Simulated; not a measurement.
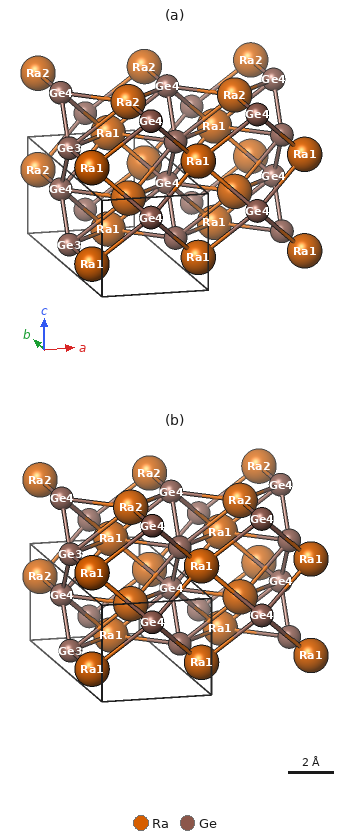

The structure of a crystal of RaGe (built on the CrB type) (coarse preliminary run) before (top) and after (bottom) a relaxation, at one scale.

Style: ball-and-stick. Shown: the conventional cell (2 times the calculation's cell), repeated 2 × 1 × 2 with one cell outlined, slightly off an axis. Lengths and directions refer to the drawn axes.

Case: volume 34.906 Å^3/atom.

These are results of DFT PBEsol, scalar-relativistic, plane waves, PAW, not measurements.

Input
```yaml
crystal:
  lattice:
    - [2.4693402821, -6.3633777135, 0.0]
    - [2.4693402821, 6.3633777135, 0.0]
    - [0.0, 0.0, 4.4428316546]
  atoms:
    - { symbol: Ra, position: [0.8640813626, 0.1359186374, 0.25] }
    - { symbol: Ra, position: [0.1359186374, 0.8640813626, 0.75] }
    - { symbol: Ge, position: [0.5569566506, 0.4430433494, 0.25] }
    - { symbol: Ge, position: [0.4430433494, 0.5569566506, 0.75] }
basis:
  ecutwfc: 600
  ecutrho_ratio: 5
kpoints:
  mp_grid: { grid: [4, 4, 4] }
hamiltonian:
  xc: pbesol
scf:
  occupations: { method: gaussian, width: 0.05 }
output:
  forces: true
  stress: true
  eigenvalues: true
relax:
  f_tol: 0.04
  max_steps: 40
  cell: { stress_tol: 0.4, fix: [volume] }
```

### Summarise the run.

The largest moves relative to the cell, 0.046 Å, are those of Ge3 and Ge4. Ge4 goes along +b. By element the largest moves are Ge 0.046 Å, Ra 0.029 Å. The drawn cell changes at constant volume: a 4.939 → 5.082 Å (+2.9 %), b 12.727 → 12.358 Å (−2.9 %), c 4.443 → 4.446 Å (+0.1 %). Among the contacts that change: Ra1–Ge3 3.909 → 3.720 Å, Ra1–Ge3 (another image) 3.482 → 3.536 Å, Ra1–Ge4 3.470 → 3.510 Å, Ge3–Ge4 2.653 → 2.682 Å. The space group stays Cmcm (No. 63). After 3 accepted moves (4 points after the start) the energy has fallen by 5.8 meV per atom. Largest force component: 0.12 eV/Å at the start, 0.028 eV/Å at the end. Pressure: 0.25 GPa at the start and −0.36 GPa at the end. At 1 point the geometry stayed and the basis and grid were re-selected for the new cell (energy shift of less than 0.05 meV per atom at most each time).

Cost: a run of the PBEsol fixed-volume relaxation behind this (4 atoms in its input) took 23 s of wall time on 4 threads (processor not recorded). The program was a development build.
